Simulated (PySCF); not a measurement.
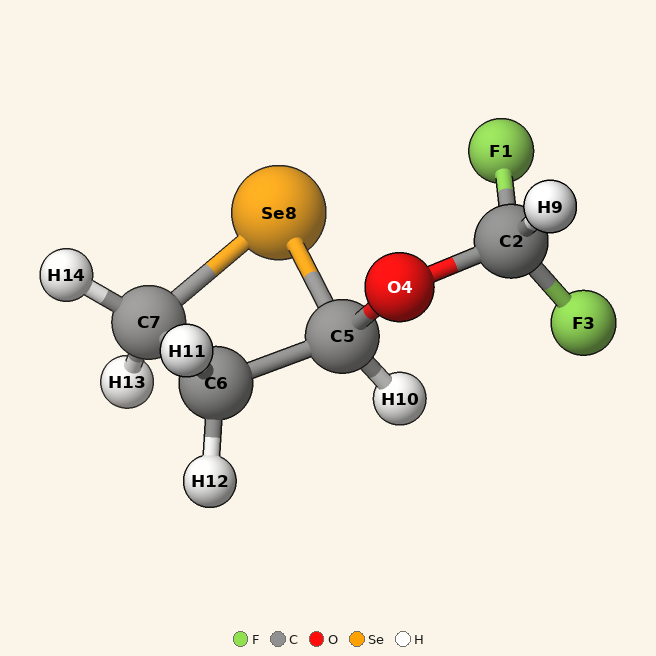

The species has charge +1 and is a spin doublet. Computed geometry: GFN2-xTB optimisation. No frequency run is at hand to confirm it as a minimum. Level of theory: UKS B3LYP, def2-TZVP-core on Se, pcH-1 on C F H O, non-relativistic (PySCF 2.14.0).

Give the isotropic hyperfine couplings (Fermi-contact term alone) of F1, C2, F3, O4, C5, C6, C7, H9, H10, H11, H12, H13, H14.

```csv
atom,isotope,a_iso (MHz)
F1,19F,6.0
C2,13C,−0.2
F3,19F,1.8
O4,17O,0.1
C5,13C,−11.6
C6,13C,6.1
C7,13C,−16.3
H9,1H,2.6
H10,1H,37.4
H11,1H,1.5
H12,1H,−3.9
H13,1H,90.0
H14,1H,72.1
```

The geometry is semi-empirical. Around Se such bond lengths and angles can be off by a tenth of an ångström or more and by several degrees, and values that hang on the shape move with them.

Time and hardware: the PySCF run behind this (14 atoms in its input) needed 2 min of wall time on one thread of AMD EPYC 9B45, with a peak memory of 1.3 GiB. The host was shared with other jobs, which can slow a run.
